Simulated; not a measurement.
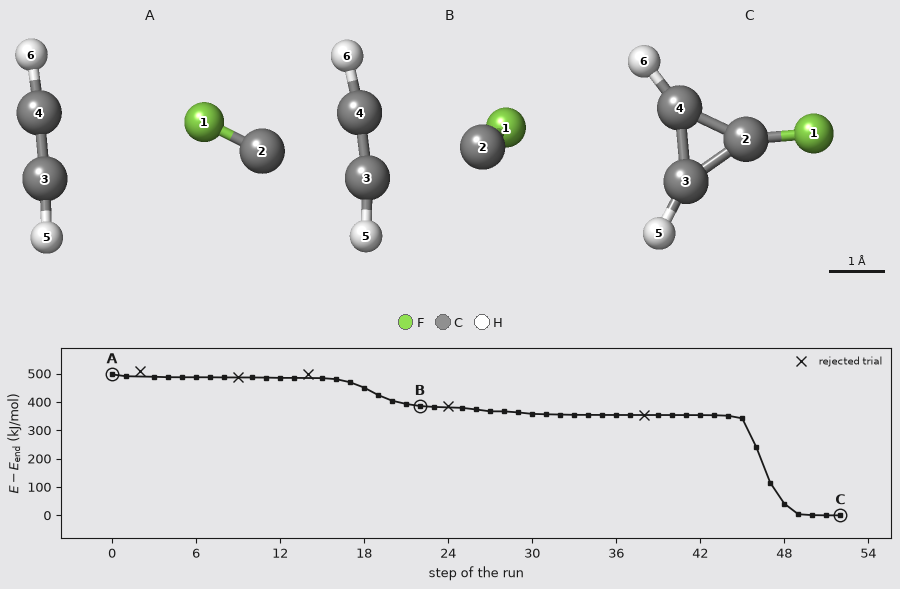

Frames of a relaxation of C₃H₂F (charge +1), marked on the history of the run. A ball-and-stick model, seen face on.



Level of theory: RKS PBE0-D4/def2-TZVP. Set-up: force threshold 0.005 eV/Å; at most 200 steps.

What happens along the run?

After 47 accepted moves (52 points after the start) the energy has fallen by 497.3 kJ/mol. The largest force component goes from 2.4 to 0.0047 eV/Å. The line search rejected the trial steps at points 2, 9, 14, 24, 38 of the run, counted from 0. The atom that moves furthest after the best rigid fit is C2 (2.15 Å). Largest moves by element: C 2.15 Å, F 0.27 Å, H 0.26 Å. Among the contacts that change: C2–C4 4.173 → 1.355 Å, C2–C3 4.039 → 1.355 Å, C3–C4 1.231 → 1.370 Å, F1–C2 1.196 → 1.252 Å. New bonds form, among them: C2–C3 (4.04 → 1.36 Å), C2–C4 (4.17 → 1.36 Å). Among the angles between lasting bonds that change: C4–C3–H5 176.8° → 147.8°. From step 0 to 22: C2 moves most (1.53 Å), energy −111.8 kJ/mol. From step 22 to 52: C2 moves most (0.89 Å), energy −385.6 kJ/mol.

```
step  E − E(0), kJ/mol  largest force component, eV/Å      note
   0              0.00                         2.4114          
   1             -6.64                         2.1078          
   2             12.33                         4.7676  rejected
   3             -8.48                         1.5681          
   4            -10.01                         0.7192          
   5            -10.21                         0.5914          
   6            -10.21                         0.5798          
   7            -10.34                         0.6273          
   8            -10.81                         0.1390          
   9            -10.72                         0.8093  rejected
  10            -10.98                         0.0543          
  12            -12.45                         0.2269          
  14              1.83                         3.4145  rejected
  17            -27.82                         1.7262          
  19            -72.88                         1.3871          
  21           -104.33                         0.7471          
  23           -114.87                         1.0429          
  25           -118.14                         1.0503          
  28           -130.58                         1.6615          
  30           -139.44                         1.4236          
  32           -141.81                         0.4580          
  34           -142.97                         0.1953          
  37           -143.35                         0.1888          
  39           -143.45                         0.0433          
  41           -143.60                         0.0895          
  43           -144.11                         0.1929          
  45           -155.15                         1.3719          
  48           -455.76                         1.8083          
  50           -496.55                         0.5888          
  52           -497.35                         0.0047
```

Limits of the set-up: the start holds two separate molecules, 3.0 Å apart at their closest, whose relative position is a soft coordinate.

Timing: the PBE0-D4/def2-TZVP run behind this (6 atoms in its input) needed 1.8 min of wall time on 2 threads of Arm Neoverse V1. Launch command: `dft run in.yaml --threads 2 --pin off --events-out ev --progress --plain --max-ram 4352MiB`. The host was shared with other jobs. The program was a development build.
